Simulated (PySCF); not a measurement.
# Geometry relaxation, with input and output: CH$_{2}$F$_{2}$

System: CH$_{2}$F$_{2}$ (methylene fluoride).
Method: PBE0-D3(BJ)/def2-SVP geometry optimisation, gas phase (PySCF 2.14.0).

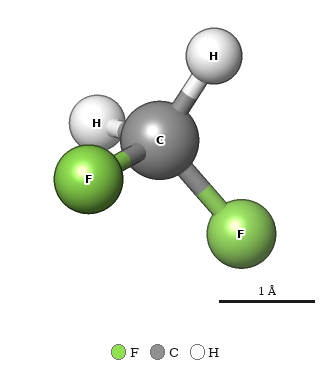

Fig. 1: The starting structure (ball-and-stick view, seen at a tilt). Bond lengths as drawn: C–F 1.34 Å and C–H 1.10 Å.

Input file
```
{"job": {"xc": "PBE0", "basis": "def2-SVP", "d3": "d3bj", "grid": 1, "kind": "geom"}, "charge": 0, "multiplicity": 1}
F     -1.059335    -0.748688    -0.073450
C      0.000868     0.074234     0.000907
F      1.116614    -0.669559    -0.091067
H     -0.009571     0.578413     0.977038
H     -0.031331     0.771305    -0.847799
```

The first line tells a small driver script what to run in PySCF; the rest is the geometry in Å.

Machine: 1 CPU thread, shared host.

Run as:
```bash
OMP_NUM_THREADS=1 python <driver script> task.json out
```

What the program printed
```
step   0  E = -238.56274739  max force = 0.009619
step   1  E = -238.56289080  max force = 0.003531
step   2  E = -238.56291423  max force = 0.000122
step   3  E = -238.56291663  max force = 0.000090
optimisation converged
```

Trajectory as extended XYZ (Å, eV, eV/Å), 4 frames, from step=0 to step=3
```
5
Properties=species:S:1:pos:R:3:forces:R:3 step=0 energy=-6491.62301
F    -1.0593   -0.7487   -0.0735   -0.1635   0.0471   0.0075
C     0.0009    0.0742    0.0009    0.0172  -0.4946  -0.0515
F     1.1166   -0.6696   -0.0911    0.1580   0.0600   0.0020
H    -0.0096    0.5784    0.9770   -0.0048   0.1846   0.1083
H    -0.0313    0.7713   -0.8478   -0.0069   0.2029  -0.0663
5
Properties=species:S:1:pos:R:3:forces:R:3 step=1 energy=-6491.62691
F    -1.0717   -0.7460   -0.0704    0.0417  -0.0427  -0.0047
C     0.0015    0.0597   -0.0002   -0.0056   0.1815   0.0163
F     1.1249   -0.6705   -0.1012   -0.0425  -0.0480  -0.0050
H    -0.0028    0.5803    0.9754    0.0036  -0.0441  -0.0200
H    -0.0348    0.7808   -0.8378    0.0029  -0.0468   0.0134
5
Properties=species:S:1:pos:R:3:forces:R:3 step=2 energy=-6491.62755
F    -1.0766   -0.7359   -0.0700    0.0043   0.0041   0.0011
C     0.0022    0.0632    0.0006   -0.0063   0.0031  -0.0035
F     1.1148   -0.6826   -0.1103   -0.0036   0.0034   0.0005
H     0.0076    0.5741    0.9799    0.0033  -0.0058  -0.0010
H    -0.0307    0.7857   -0.8344    0.0023  -0.0048   0.0029
5
Properties=species:S:1:pos:R:3:forces:R:3 step=3 energy=-6491.62761
F    -1.0812   -0.7287   -0.0716   -0.0009   0.0016   0.0007
C     0.0025    0.0634    0.0011   -0.0020  -0.0046  -0.0042
F     1.1102   -0.6881   -0.1203    0.0011   0.0014   0.0002
H     0.0151    0.5657    0.9846    0.0012   0.0000   0.0019
H    -0.0293    0.7923   -0.8281    0.0006   0.0016   0.0014
```

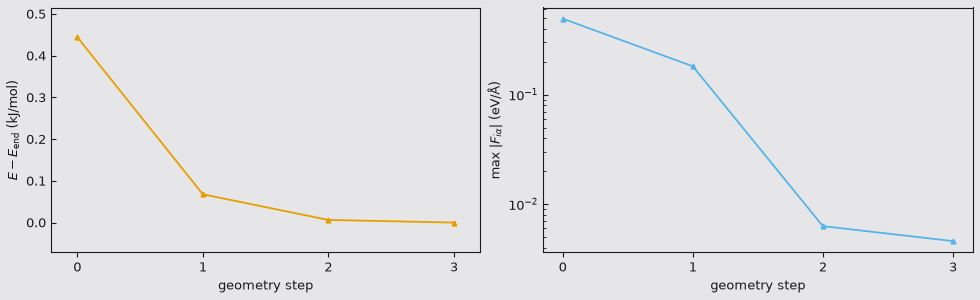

Fig. 2: Progress of the relaxation, step by step (steps are counted from 0). The atom that moves furthest after the best rigid fit is C2 (0.011 Å). Largest moves by element: C 0.011 Å, F 0.007 Å, H 0.007 Å. Distances before and after: C2–H4 1.099 → 1.104 Å. The energy falls by 0.44 kJ/mol in 3 geometry steps. Largest force component: 0.49 eV/Å at the start, 0.0046 eV/Å at the end. (Atoms are counted from 1 in the order of the input.)

Key numbers

```tsv
quantity	value
outcome	converged
total energy	−238.562917 hartree
dipole moment	1.80 D
point group	C2v
wall time	2.5 s
peak memory	0.27 GiB
```

Hardware: one thread of Arm Neoverse V1. The machine was shared with other jobs.
